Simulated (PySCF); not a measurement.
**Geometry relaxation, with input and output: Si4H11O2**

System: Si4H11O2, multiplicity 2.
Method: PBE0-D3(BJ)/def2-SVP geometry optimisation, gas phase (PySCF 2.14.0).

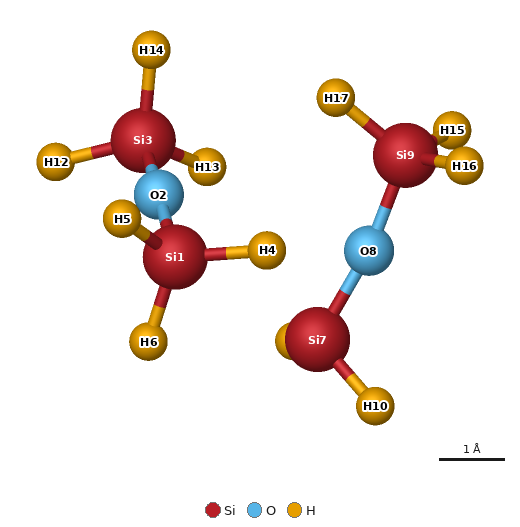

**Figure 1.** The structure as given in the input (ball-and-stick view, seen at a tilt; atoms are numbered from 1 in the order of the input). Sticks are drawn by distance; a stretched bond gets none, so the picture shows separate pieces.

The input:
```
{"job": {"xc": "PBE0", "basis": "def2-SVP", "d3": "d3bj", "grid": 2, "kind": "geom", "shake": 0.01}, "charge": 0, "multiplicity": 2}
Si     1.063916     0.283929     1.988734
O     -0.354194    -0.425789     1.597951
Si    -1.682549    -1.237735     1.138710
H      1.314297     1.397566     1.035246
H      0.804022     0.841310     3.320118
H      2.084670    -0.708213     2.008270
Si     1.628284    -0.771409    -1.303258
O      0.566936     0.397423    -1.678749
Si    -0.598454     1.520525    -1.815932
H      2.868254    -0.363622    -1.920023
H      1.059209    -2.028930    -1.787989
H     -1.721639    -2.424907     2.003087
H     -1.545951    -1.582094    -0.272022
H     -2.820564    -0.347302     1.387471
H     -1.328376     1.155654    -3.056715
H      0.111236     2.802125    -1.964128
H     -1.458612     1.491271    -0.660683
```

The first line tells a small driver script what to run in PySCF; the rest is the geometry in Å.

Command:
```bash
OMP_NUM_THREADS=1 python <driver script> task.json out
```

The program's output:
```
step   0  E = -1313.94765168  max force = 0.023614
step   1  E = -1313.96081729  max force = 0.003997
step   2  E = -1313.96108739  max force = 0.000942
step   3  E = -1313.96120644  max force = 0.000993
step   4  E = -1313.96133987  max force = 0.001423
step   5  E = -1313.96142053  max force = 0.001026
step   6  E = -1313.96148378  max force = 0.000873
step   7  E = -1313.96156343  max force = 0.001008
step   8  E = -1313.96165667  max force = 0.001953
step   9  E = -1313.96175295  max force = 0.002062
step  10  E = -1313.96182272  max force = 0.001031
step  11  E = -1313.96184710  max force = 0.000509
step  12  E = -1313.96187765  max force = 0.000816
step  13  E = -1313.96190719  max force = 0.001087
step  14  E = -1313.96197307  max force = 0.001141
step  15  E = -1313.96209321  max force = 0.001143
step  16  E = -1313.96229751  max force = 0.002017
step  17  E = -1313.96250908  max force = 0.002395
step  18  E = -1313.96305955  max force = 0.006866
step  19  E = -1313.96301194  max force = 0.003188
step  20  E = -1313.96358413  max force = 0.001185
step  21  E = -1313.96368456  max force = 0.001118
step  22  E = -1313.96375043  max force = 0.000634
step  23  E = -1313.96378763  max force = 0.000649
step  24  E = -1313.96381145  max force = 0.000683
step  25  E = -1313.96382671  max force = 0.000415
step  26  E = -1313.96383961  max force = 0.000386
optimisation converged
```

Trajectory as extended XYZ (Å, eV, eV/Å), 13 of the 27 frames kept, from step=0 to step=26:
```
17
Properties=species:S:1:pos:R:3:forces:R:3 step=0 energy=-35754.33676
Si    1.0639    0.2839    1.9887   -1.1682   0.8264  -0.0728
O    -0.3542   -0.4258    1.5979    0.3192   0.1979  -0.2243
Si   -1.6825   -1.2377    1.1387    0.2025   0.1182   0.4442
H     1.3143    1.3976    1.0353    0.2737   0.0667  -0.0719
H     0.8040    0.8413    3.3201    0.2763   0.3149   0.5651
H     2.0847   -0.7082    2.0083    1.2143  -0.7895   0.0641
Si    1.6283   -0.7714   -1.3033   -0.3190  -0.0876   0.6598
O     0.5669    0.3974   -1.6787    0.0126  -0.0927   0.1820
Si   -0.5985    1.5205   -1.8159    0.3538   0.0232  -0.9463
H     2.8683   -0.3636   -1.9200    1.0617  -0.0034  -0.4251
H     1.0592   -2.0289   -1.7880   -0.0222  -0.7141  -0.2275
H    -1.7216   -2.4249    2.0031   -0.3255  -0.5340   0.0812
H    -1.5459   -1.5821   -0.2720   -0.1510  -0.2662  -0.6807
H    -2.8206   -0.3473    1.3875   -0.5956   0.1074  -0.0588
H    -1.3284    1.1557   -3.0567   -0.3185   0.2122  -0.0818
H     0.1112    2.8021   -1.9641   -0.1191   0.5182  -0.0084
H    -1.4586    1.4913   -0.6607   -0.6951   0.1024   0.8013
17
Properties=species:S:1:pos:R:3:forces:R:3 step=2 energy=-35754.70236
Si    1.0751    0.3414    2.0560   -0.0389   0.0283   0.0140
O    -0.3151   -0.4011    1.5751    0.0092  -0.0048  -0.0258
Si   -1.6617   -1.2317    1.1201    0.0116   0.0093   0.0162
H     1.4101    1.4425    1.1035    0.0120  -0.0097  -0.0012
H     0.8736    0.9241    3.4166   -0.0085   0.0044   0.0023
H     2.2025   -0.6334    2.1079    0.0133  -0.0110   0.0175
Si    1.6215   -0.8308   -1.3362   -0.0263   0.0066   0.0282
O     0.5410    0.3648   -1.6821   -0.0032   0.0018  -0.0484
Si   -0.6229    1.5237   -1.8275    0.0149  -0.0083   0.0130
H     2.9400   -0.5019   -1.9670    0.0130  -0.0028  -0.0131
H     1.1068   -2.1423   -1.8460   -0.0053  -0.0136  -0.0136
H    -1.7913   -2.4763    1.9351    0.0068  -0.0010  -0.0104
H    -1.5609   -1.6024   -0.3233    0.0099   0.0049  -0.0068
H    -2.8722   -0.3840    1.3269    0.0037   0.0007  -0.0065
H    -1.4395    1.2517   -3.0469   -0.0085  -0.0020   0.0099
H     0.0171    2.8657   -1.9532    0.0006  -0.0020   0.0131
H    -1.5096    1.5102   -0.6269   -0.0043  -0.0008   0.0117
17
Properties=species:S:1:pos:R:3:forces:R:3 step=4 energy=-35754.70923
Si    1.0686    0.3737    2.0922    0.0732  -0.0656   0.0364
O    -0.2944   -0.3797    1.5591    0.0256   0.0187  -0.0202
Si   -1.6223   -1.2202    1.0756   -0.0352  -0.0181  -0.0164
H     1.4404    1.4674    1.1461    0.0032   0.0052  -0.0099
H     0.8075    0.9572    3.4422    0.0052   0.0180  -0.0084
H     2.2008   -0.6010    2.1933   -0.0622   0.0600   0.0028
Si    1.5930   -0.8663   -1.3692    0.0526  -0.0224  -0.0201
O     0.5243    0.3410   -1.7081    0.0149  -0.0055  -0.0371
Si   -0.6314    1.5119   -1.7970   -0.0383   0.0165   0.0655
H     2.9140   -0.5427   -2.0071   -0.0391  -0.0159   0.0250
H     1.0661   -2.1680   -1.8971    0.0058   0.0076   0.0119
H    -1.7471   -2.4751    1.8743   -0.0037  -0.0086  -0.0035
H    -1.4907   -1.5734   -0.3702   -0.0048  -0.0003   0.0051
H    -2.8439   -0.3863    1.2704   -0.0080  -0.0099  -0.0030
H    -1.4811    1.2740   -3.0000   -0.0076   0.0048  -0.0010
H     0.0199    2.8496   -1.9019   -0.0035   0.0097   0.0015
H    -1.4913    1.4784   -0.5741    0.0219   0.0060  -0.0288
17
Properties=species:S:1:pos:R:3:forces:R:3 step=6 energy=-35754.71315
Si    1.0517    0.4061    2.1090    0.0063  -0.0066  -0.0028
O    -0.2825   -0.3648    1.5273   -0.0011  -0.0020  -0.0071
Si   -1.5929   -1.2253    1.0260   -0.0047  -0.0084   0.0023
H     1.4583    1.4845    1.1586   -0.0055  -0.0015  -0.0072
H     0.7339    1.0150    3.4353   -0.0049   0.0110  -0.0091
H     2.1814   -0.5551    2.2741   -0.0043  -0.0040   0.0032
Si    1.5738   -0.8990   -1.4022    0.0011  -0.0050   0.0159
O     0.5223    0.3262   -1.7389    0.0158   0.0055  -0.0449
Si   -0.6255    1.5107   -1.7482   -0.0077   0.0046   0.0229
H     2.8966   -0.5960   -2.0392    0.0022   0.0043   0.0008
H     1.0293   -2.1916   -1.9331   -0.0010   0.0034   0.0102
H    -1.7026   -2.4902    1.8109   -0.0003  -0.0029   0.0042
H    -1.4405   -1.5640   -0.4206   -0.0062  -0.0012   0.0008
H    -2.8325   -0.4167    1.2131   -0.0041  -0.0056   0.0078
H    -1.5192    1.3195   -2.9277    0.0054   0.0024   0.0014
H     0.0322    2.8469   -1.8309    0.0046   0.0024  -0.0013
H    -1.4454    1.4483   -0.5019    0.0045   0.0036   0.0029
17
Properties=species:S:1:pos:R:3:forces:R:3 step=9 energy=-35754.72048
Si    0.9727    0.4279    2.0553   -0.1060   0.0965  -0.0615
O    -0.3113   -0.4105    1.4502   -0.0151  -0.0637   0.0225
Si   -1.6012   -1.3285    0.9909    0.0352   0.0349   0.0200
H     1.4173    1.4377    1.0462    0.0096  -0.0220   0.0050
H     0.5638    1.1469    3.2992   -0.0121  -0.0178   0.0037
H     2.0979   -0.4913    2.3676    0.0735  -0.0723   0.0216
Si    1.5747   -0.8815   -1.4309   -0.0573   0.0390   0.0633
O     0.5806    0.3764   -1.8357   -0.0059   0.0019  -0.0117
Si   -0.5458    1.5756   -1.6668    0.0388   0.0031  -0.0558
H     2.9129   -0.6630   -2.0607    0.0476   0.0136  -0.0351
H     0.9819   -2.1722   -1.9082   -0.0099  -0.0088  -0.0060
H    -1.6347   -2.5973    1.7771    0.0080   0.0023  -0.0002
H    -1.4755   -1.6562   -0.4603    0.0003   0.0051  -0.0077
H    -2.8697   -0.5752    1.2147    0.0061   0.0023   0.0107
H    -1.5233    1.4820   -2.7899    0.0082  -0.0026  -0.0010
H     0.1283    2.9061   -1.7055    0.0056  -0.0055  -0.0007
H    -1.2763    1.4405   -0.3752   -0.0264  -0.0059   0.0329
17
Properties=species:S:1:pos:R:3:forces:R:3 step=11 energy=-35754.72304
Si    0.9566    0.3966    2.0303   -0.0117   0.0138   0.0043
O    -0.3242   -0.4615    1.4489    0.0205  -0.0262  -0.0026
Si   -1.6238   -1.3742    1.0135   -0.0086   0.0145   0.0001
H     1.3997    1.3869    1.0025    0.0042  -0.0022   0.0047
H     0.5409    1.1342    3.2608   -0.0009  -0.0047   0.0044
H     2.0889   -0.5166    2.3611   -0.0005   0.0002   0.0031
Si    1.5869   -0.8334   -1.4043    0.0095   0.0052   0.0031
O     0.6042    0.4171   -1.8565   -0.0140   0.0006  -0.0055
Si   -0.5221    1.6162   -1.6891    0.0087  -0.0031  -0.0041
H     2.9315   -0.6393   -2.0371   -0.0027  -0.0018  -0.0015
H     0.9878   -2.1336   -1.8497   -0.0016  -0.0005   0.0041
H    -1.6424   -2.6437    1.7985    0.0035  -0.0039  -0.0068
H    -1.5286   -1.6967   -0.4416   -0.0014   0.0071  -0.0026
H    -2.8845   -0.6175    1.2684    0.0002  -0.0016   0.0026
H    -1.4947    1.5233   -2.8159    0.0015   0.0023  -0.0039
H     0.1545    2.9453   -1.7239   -0.0027   0.0018   0.0031
H    -1.2580    1.4757   -0.3977   -0.0039  -0.0014  -0.0024
17
Properties=species:S:1:pos:R:3:forces:R:3 step=13 energy=-35754.72467
Si    0.9495    0.3786    2.0617    0.0559  -0.0395   0.0443
O    -0.3036   -0.4955    1.4465    0.0373  -0.0018  -0.0319
Si   -1.6118   -1.3840    0.9917   -0.0367  -0.0139  -0.0055
H     1.4183    1.3696    1.0469   -0.0121   0.0137  -0.0018
H     0.4884    1.1075    3.2812    0.0073   0.0089  -0.0016
H     2.0831   -0.5257    2.4261   -0.0459   0.0354  -0.0114
Si    1.5824   -0.8105   -1.3997    0.0533  -0.0218  -0.0287
O     0.6018    0.4302   -1.8838   -0.0025  -0.0081   0.0004
Si   -0.5205    1.6303   -1.7062   -0.0335   0.0121   0.0422
H     2.9255   -0.6350   -2.0453   -0.0260  -0.0066   0.0145
H     0.9778   -2.1190   -1.8146    0.0062   0.0052   0.0142
H    -1.6333   -2.6749    1.7408   -0.0034  -0.0045  -0.0055
H    -1.5245   -1.6675   -0.4719   -0.0053   0.0115  -0.0009
H    -2.8656   -0.6258    1.2742   -0.0063  -0.0032   0.0019
H    -1.4905    1.5540   -2.8360    0.0014   0.0029  -0.0061
H     0.1591    2.9581   -1.7206   -0.0028   0.0055   0.0020
H    -1.2613    1.4746   -0.4166    0.0131   0.0040  -0.0261
17
Properties=species:S:1:pos:R:3:forces:R:3 step=15 energy=-35754.72973
Si    0.9131    0.3178    2.1501    0.0384  -0.0105   0.0431
O    -0.2330   -0.6006    1.4014    0.0395   0.0010  -0.0588
Si   -1.5852   -1.3913    0.8909   -0.0407  -0.0390   0.0094
H     1.4483    1.3338    1.1949   -0.0245   0.0207  -0.0014
H     0.3042    1.0149    3.3232    0.0046   0.0087  -0.0079
H     2.0337   -0.5498    2.6205   -0.0264   0.0141  -0.0157
Si    1.6092   -0.7453   -1.3871    0.0307   0.0068  -0.0321
O     0.6080    0.4555   -1.9407    0.0072  -0.0308   0.0465
Si   -0.5109    1.6537   -1.7210   -0.0255   0.0136   0.0146
H     2.9255   -0.6236   -2.0942   -0.0081  -0.0042  -0.0093
H     0.9914   -2.0809   -1.6762    0.0074   0.0005   0.0135
H    -1.6254   -2.7558    1.4947   -0.0062   0.0043  -0.0003
H    -1.5383   -1.5173   -0.5951   -0.0130   0.0139  -0.0056
H    -2.8091   -0.6358    1.2893   -0.0077   0.0037   0.0022
H    -1.4651    1.6344   -2.8664    0.0075  -0.0023   0.0029
H     0.1689    2.9807   -1.6624    0.0043  -0.0028   0.0027
H    -1.2708    1.4449   -0.4503    0.0125   0.0025  -0.0038
17
Properties=species:S:1:pos:R:3:forces:R:3 step=17 energy=-35754.74105
Si    0.8347    0.2282    2.2136   -0.0435   0.0603  -0.0110
O    -0.1515   -0.7424    1.3077    0.0248   0.0066  -0.0700
Si   -1.5724   -1.3935    0.7671   -0.0119  -0.0500   0.0253
H     1.4229    1.2935    1.3473   -0.0206   0.0089   0.0008
H     0.0485    0.8720    3.3099   -0.0097  -0.0122  -0.0039
H     1.9290   -0.5900    2.8027    0.0361  -0.0272   0.0100
Si    1.6910   -0.6565   -1.3619   -0.0315   0.0507  -0.0169
O     0.6402    0.4824   -1.9677   -0.0071  -0.0314   0.1232
Si   -0.4773    1.6782   -1.7095    0.0342   0.0045  -0.0649
H     2.9463   -0.6059   -2.1754    0.0228  -0.0052  -0.0437
H     1.0668   -2.0152   -1.4640   -0.0004  -0.0091  -0.0005
H    -1.6443   -2.8275    1.1726   -0.0043   0.0071   0.0122
H    -1.6051   -1.3086   -0.7209   -0.0137   0.0030  -0.0082
H    -2.7370   -0.6557    1.3418    0.0011   0.0108  -0.0065
H    -1.3990    1.7217   -2.8808    0.0082  -0.0031   0.0154
H     0.2026    2.9990   -1.5631    0.0144  -0.0107   0.0000
H    -1.2735    1.4180   -0.4734    0.0012  -0.0030   0.0389
17
Properties=species:S:1:pos:R:3:forces:R:3 step=20 energy=-35754.77030
Si    0.6957    0.2284    2.1319   -0.0240   0.0221  -0.0104
O    -0.1099   -0.8008    1.1081   -0.0261   0.0064  -0.0305
Si   -1.5817   -1.4166    0.6425    0.0206  -0.0068   0.0099
H     1.2573    1.3704    1.3500    0.0003  -0.0083  -0.0054
H    -0.2500    0.7642    3.1580   -0.0065  -0.0135   0.0067
H     1.8002   -0.5125    2.8010    0.0176  -0.0002   0.0075
Si    1.8037   -0.6597   -1.3381    0.0063   0.0248   0.0052
O     0.6867    0.4647   -1.8349   -0.0342  -0.0284   0.0610
Si   -0.3854    1.6948   -1.5641    0.0418   0.0020  -0.0285
H     2.9427   -0.6270   -2.3130    0.0042   0.0001  -0.0102
H     1.1908   -2.0266   -1.3239   -0.0186   0.0022  -0.0207
H    -1.6421   -2.8661    0.9877    0.0025   0.0027   0.0082
H    -1.7314   -1.2538   -0.8316    0.0114  -0.0083  -0.0017
H    -2.6848   -0.6901    1.3415    0.0011   0.0004   0.0023
H    -1.2901    1.7956   -2.7439   -0.0003   0.0057   0.0013
H     0.3443    2.9833   -1.3765    0.0077   0.0010  -0.0047
H    -1.2099    1.4435   -0.3433   -0.0040  -0.0019   0.0100
17
Properties=species:S:1:pos:R:3:forces:R:3 step=22 energy=-35754.77483
Si    0.6959    0.2555    2.1007   -0.0195  -0.0007   0.0113
O    -0.1175   -0.7764    1.0862    0.0224  -0.0111  -0.0168
Si   -1.5828   -1.4231    0.6463   -0.0099   0.0209   0.0120
H     1.2249    1.4093    1.3141    0.0012  -0.0003  -0.0015
H    -0.2369    0.7651    3.1518    0.0004   0.0000  -0.0010
H     1.8266   -0.4716    2.7428    0.0029  -0.0004  -0.0028
Si    1.7976   -0.6950   -1.3288    0.0116   0.0137  -0.0046
O     0.6752    0.4428   -1.7702   -0.0326  -0.0102   0.0163
Si   -0.3770    1.6943   -1.5383    0.0181   0.0054  -0.0141
H     2.9230   -0.6289   -2.3198   -0.0001  -0.0044   0.0067
H     1.1797   -2.0597   -1.3595   -0.0113   0.0010  -0.0035
H    -1.6311   -2.8591    1.0448    0.0015  -0.0047   0.0009
H    -1.7347   -1.3103   -0.8323    0.0120  -0.0073   0.0018
H    -2.6905   -0.6805    1.3216    0.0020  -0.0104   0.0001
H    -1.2721    1.7835   -2.7266    0.0004   0.0080  -0.0053
H     0.3724    2.9747   -1.3743    0.0029   0.0027  -0.0003
H    -1.2166    1.4804   -0.3200   -0.0020  -0.0022   0.0007
17
Properties=species:S:1:pos:R:3:forces:R:3 step=24 energy=-35754.77649
Si    0.6870    0.2549    2.1062    0.0351  -0.0013   0.0142
O    -0.0925   -0.7863    1.0743    0.0091   0.0032  -0.0005
Si   -1.5582   -1.4361    0.6392   -0.0194  -0.0301  -0.0152
H     1.2094    1.4195    1.3312   -0.0072   0.0054   0.0030
H    -0.2702    0.7405    3.1463   -0.0004   0.0055   0.0001
H     1.8235   -0.4558    2.7582   -0.0142   0.0063  -0.0006
Si    1.7751   -0.7045   -1.3257    0.0170  -0.0032  -0.0059
O     0.6514    0.4366   -1.7538   -0.0085  -0.0193  -0.0127
Si   -0.3715    1.7128   -1.5380   -0.0138   0.0140   0.0202
H     2.8950   -0.6386   -2.3240   -0.0058  -0.0003   0.0048
H     1.1483   -2.0654   -1.3638    0.0022   0.0030  -0.0009
H    -1.6011   -2.8728    1.0373   -0.0002   0.0005   0.0020
H    -1.7075   -1.3254   -0.8394   -0.0060   0.0017   0.0037
H    -2.6674   -0.7002    1.3183    0.0012   0.0046   0.0006
H    -1.2564    1.8206   -2.7326    0.0059   0.0052  -0.0063
H     0.4044    2.9770   -1.3701    0.0005   0.0023   0.0016
H    -1.2258    1.5166   -0.3254    0.0044   0.0024  -0.0083
17
Properties=species:S:1:pos:R:3:forces:R:3 step=26 energy=-35754.77726
Si    0.6658    0.2555    2.1141   -0.0028  -0.0079  -0.0170
O    -0.0719   -0.7997    1.0625   -0.0187   0.0130   0.0136
Si   -1.5374   -1.4591    0.6304    0.0199  -0.0033   0.0016
H     1.1880    1.4284    1.3517    0.0016  -0.0021  -0.0016
H    -0.3259    0.7289    3.1272    0.0003   0.0001   0.0016
H     1.7941   -0.4373    2.7963    0.0031  -0.0012   0.0058
Si    1.7633   -0.7071   -1.3415    0.0068   0.0143  -0.0027
O     0.6331    0.4320   -1.7619   -0.0163  -0.0163  -0.0039
Si   -0.3577    1.7311   -1.5280    0.0057   0.0045   0.0024
H     2.8709   -0.6435   -2.3530    0.0036  -0.0001  -0.0033
H     1.1368   -2.0679   -1.3712    0.0003  -0.0010  -0.0015
H    -1.5684   -2.8983    1.0198    0.0015   0.0009   0.0015
H    -1.6970   -1.3383   -0.8460   -0.0050   0.0023   0.0010
H    -2.6449   -0.7331    1.3229   -0.0022   0.0011   0.0000
H    -1.2358    1.8797   -2.7234    0.0053   0.0019  -0.0026
H     0.4479    2.9741   -1.3401    0.0000  -0.0016   0.0054
H    -1.2193    1.5377   -0.3207   -0.0030  -0.0047  -0.0002
```

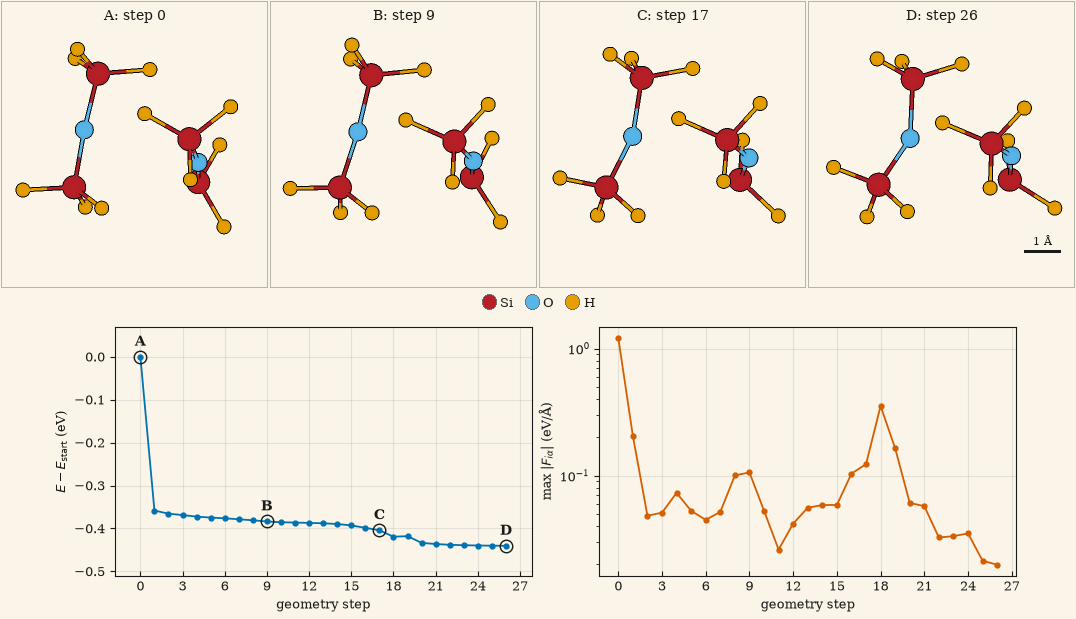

**Figure 2.** Frames of the relaxation (ball-and-stick view, seen at a tilt) above the curves, on which the letters mark them (steps are counted from 0).

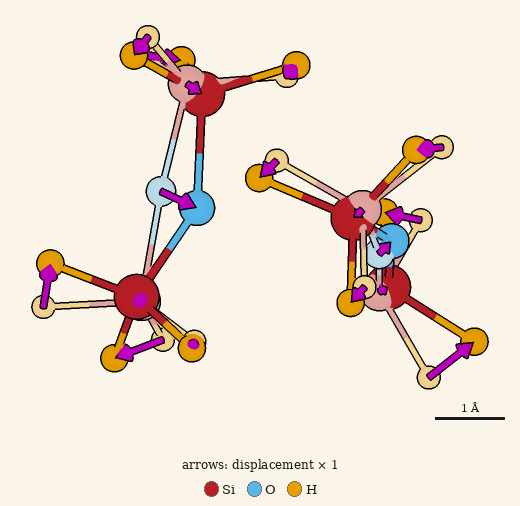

**Figure 3.** Start (faint) and end (solid) with the displacements as pink arrows, at true length (ball-and-stick view, seen at a tilt). The two geometries are laid on each other by the best rigid fit. The energy falls by 0.440 eV in 26 geometry steps. The largest force component goes from 1.2 to 0.02 eV/Å. The largest move after the best rigid fit is that of H10, 0.91 Å. By element the largest moves are H 0.91 Å, O 0.64 Å, Si 0.29 Å. Distances before and after: Si1–H6 1.424 → 1.489 Å, Si7–H10 1.444 → 1.501 Å, O2–Si3 1.623 → 1.664 Å, Si7–H11 1.463 → 1.498 Å. Among the angles that change: Si1–O2–Si3 174.7° → 143.8°, Si7–O8–Si9 170.7° → 156.0°, O2–Si1–H5 103.2° → 109.6°. (Atoms are counted from 1 in the order of the input.)

Key numbers:

```tsv
quantity	value
outcome	converged
total energy	−1313.963840 hartree
⟨S²⟩	0.751
dipole moment	1.09 D
point group	C1
hardware	1 CPU thread, shared host
wall time	18 min
peak memory	0.88 GiB
```

Hardware used: one thread of Arm Neoverse N1. The machine was shared with other jobs.
